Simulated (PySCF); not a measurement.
## Run report: BH$_{2}$, frequency calculation

System: BH$_{2}$, multiplicity 2, SMILES [BH2].
Method: HF/6-31G*, UHF (PySCF 2.14.0).

The geometry comes from this level: GFN2-xTB symmetrised.

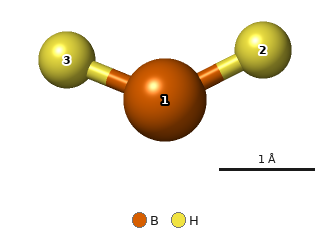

*The structure (ball-and-stick view, seen at a tilt; atoms are numbered from 1 in the order of the input).*

Bond lengths as drawn: B–H 1.16 Å.

## Input (calc.py)
```python
import numpy
from pyscf import gto, symm
from pyscf.hessian import thermo

mol = gto.M(
    atom='''
B      0.061960    -0.039192     0.030325
H      0.079166     1.112379     0.162681
H     -0.743739    -0.692015    -0.487941
''',
    basis='6-31g*',
    spin=1,
    verbose=3,
    cart=True,
    max_memory=1860,
)

mf = mol.UHF()
mf = mf.density_fit(auxbasis='cc-pvqz-jkfit')
mf.kernel()
if not mf.converged:
    mf = mf.newton().run(mf.mo_coeff, mf.mo_occ)

e_final = mf.e_tot
print('Final energy', e_final)
hess = mf.Hessian().kernel()
modes = thermo.harmonic_analysis(mol, hess)
print('frequencies (1/cm)', numpy.round(modes['freq_wavenumber'], 1))
symm.geom.TOLERANCE = 1e-3  # for the symmetry number
th = thermo.thermo(mf, modes['freq_au'], 800, 101325)
thermo.dump_thermo(mol, th)
```

Machine: 1 thread of Arm Neoverse V1, 24 GiB of memory available, shared host.

Launched with:
```bash
OMP_NUM_THREADS=1 python calc.py
```

## Output
```
WARN: HOMO -0.0567359240131835 >= LUMO -0.0567359240131835

converged SCF energy = -25.7489674289964  <S^2> = 0.75230935  2S+1 = 2.002308
Final energy -25.74896742899637
frequencies (1/cm) [1042.9 2905.3 3067.3]
temperature 800.0000 [K]
pressure 101325.00 [Pa]
Rotational constants [GHz] 1167.10176 230.17967 192.26126
Symmetry number 2
Zero-point energy (ZPE) 0.01598 [Eh]   41962.531 [J/mol]
                           tot       elec      trans        rot        vib
Entropy [J/mol/K]       230.427      5.763    161.083     58.876      4.704
Cv [J/mol/K]             33.455      0.000     12.472     12.472      8.512
Cp [J/mol/K]             41.770      0.000     20.786     12.472      8.512
Internal energy [J/mol]                      9977.352   9977.352  44556.610
Internal energy [Eh]   -25.72440  -25.74897
Enthalpy [J/mol]                            16628.920   9977.352  44556.610
Enthalpy [Eh]          -25.72186
Gibbs free energy [J/mol]                  -112237.688 -37123.769  40793.395
Gibbs free energy [Eh] -25.79207
```

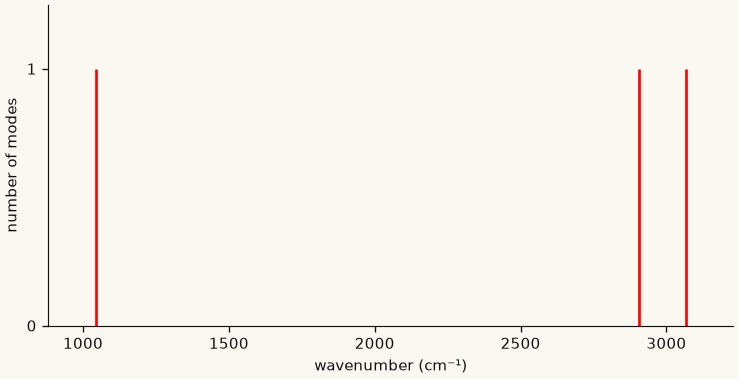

*Harmonic vibrational wavenumbers from the force constants; neighbouring modes closer than 9 cm⁻¹ are counted in one stick.*

3 modes from 1043 to 3067 cm⁻¹, none imaginary.

## Key numbers

```tsv
quantity	value
outcome	converged
total energy	−25.748967 hartree
basis functions	19
⟨S²⟩	0.752
zero-point energy	0.015983 hartree
dipole moment	0.28 D
wavenumbers, lowest and highest	1043 and 3067 cm⁻¹
wall time	1.4 s
peak memory	0.15 GiB
```

Settings noted for this run: tied set to false; cart set to true.
